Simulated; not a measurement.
C$_{3}$H$_{9}$AlS

```yaml
atoms:
  - { symbol: C, position_ang: [-0.5500, -0.0415, -1.5886] }
  - { symbol: C, position_ang: [0.4123, -0.0873, -0.3980] }
  - { symbol: C, position_ang: [0.5342, 1.2785, 0.2688] }
  - { symbol: Al, position_ang: [-0.0853, -1.5552, 0.8133] }
  - { symbol: S, position_ang: [-0.5037, -1.1943, 2.9309] }
  - { symbol: H, position_ang: [-1.5612, 0.2416, -1.2779] }
  - { symbol: H, position_ang: [-0.6234, -1.0038, -2.1038] }
  - { symbol: H, position_ang: [-0.2277, 0.7004, -2.3287] }
  - { symbol: H, position_ang: [1.4027, -0.3678, -0.7875] }
  - { symbol: H, position_ang: [0.8422, 2.0464, -0.4507] }
  - { symbol: H, position_ang: [1.2676, 1.2812, 1.0800] }
  - { symbol: H, position_ang: [-0.4219, 1.6059, 0.6906] }
  - { symbol: H, position_ang: [-0.2361, -3.0588, 0.3358] }
  - { symbol: H, position_ang: [-0.2626, 0.1256, 2.8447] }
```

Geometry: PBE0-D4/def2-TZVP.

Level of theory: RKS PBE0-D4/def2-TZVPP.

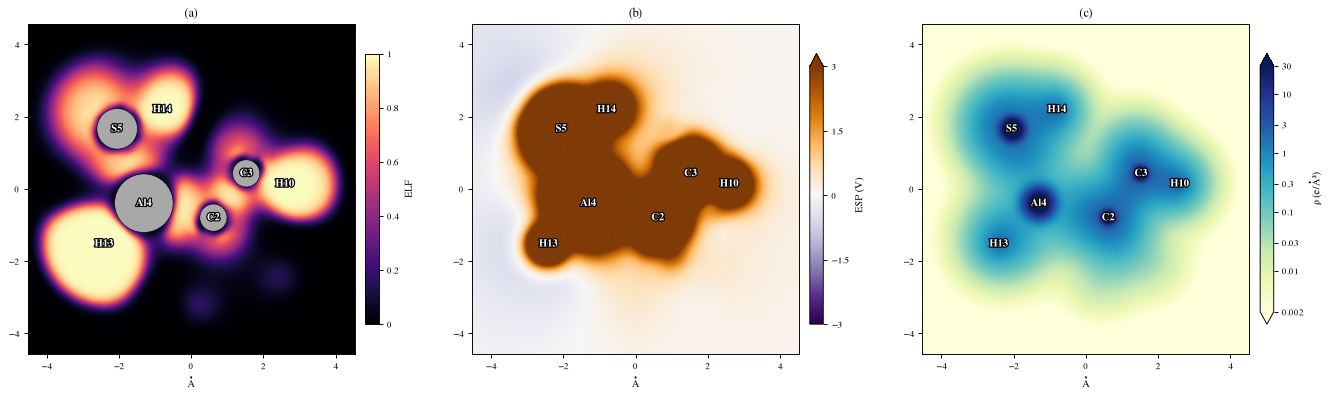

Figure 1. (a) ELF; (b) molecular electrostatic potential; (c) electron density on the plane of atoms C2, C3 and H10. Grey discs cover the atomic cores in the ELF map.

Interpret the plot.

- The section cuts through C, Al, S and H sites.
- C–C (1.52 Å): ρ is about 1.6 e/Å³ halfway; the ELF peaks at about 0.95 between the atoms (a covalent bond).
- C–Al (1.97 Å): the density is about 0.73 e/Å³ at the midpoint; the ELF peaks at about 0.95 between the atoms (a polar covalent bond).
- Al–S (2.19 Å): ρ at the midpoint is about 0.68 e/Å³; the ELF peaks at about 0.90 in the valence shell of S, 1.0 Å from its nucleus, and is about 0.90 at the midpoint.
- C–H (1.10 Å): ρ at the midpoint is about 2 e/Å³; the ELF climbs to about 1 towards the hydrogen, as it does in any bond to H (a covalent bond by its length).
- S–H (1.34 Å): ρ at the midpoint is about 1.5 e/Å³; the ELF climbs to about 1 towards the hydrogen.
- The ELF also peaks beside S5, away from the bonds: lone-pair regions.
- In this plane, outside the dense part of the molecule, the potential is most negative (−0.7 V) near S5.

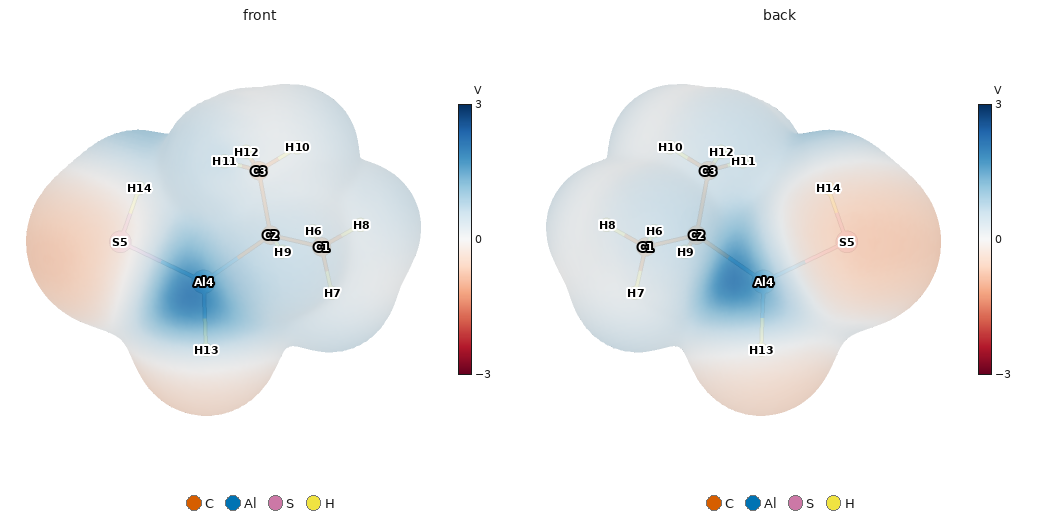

Figure 2. The electrostatic potential painted on the density surface at 0.001 e/bohr³, seen from the front and from behind; the colour scale runs from red (negative) to blue (positive).

Which sites attract a positive test charge, and which a negative one?

A positive charge is drawn to the negative regions and a negative charge to the positive ones. The most negative region (about −0.7 V) lies over S5, the most positive (about +2.0 V) over Al4.

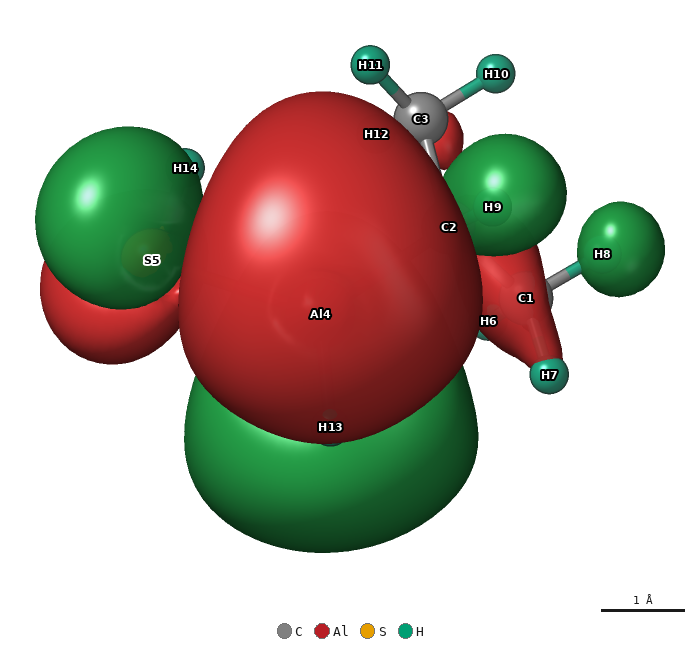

Figure 3. One frontier orbital at ±0.05 Å⁻³ᐟ² (green and red are the two phases), seen at a tilt.

Which orbital is it: HOMO or LUMO?

The LUMO, at −0.98 eV. By Hirshfeld shares it lies mainly on Al4 (about 65 %) and S5 (about 15 %).

The PBE0-D4/def2-TZVPP single point behind this (14 atoms in its input) took 4.7 s of wall time on 4 threads of Arm Neoverse V1. The command was `dft run in.yaml --threads 4 --pin off --events-out ev --progress --plain --max-ram 10444MiB`. The host was shared, and the program was a development build.
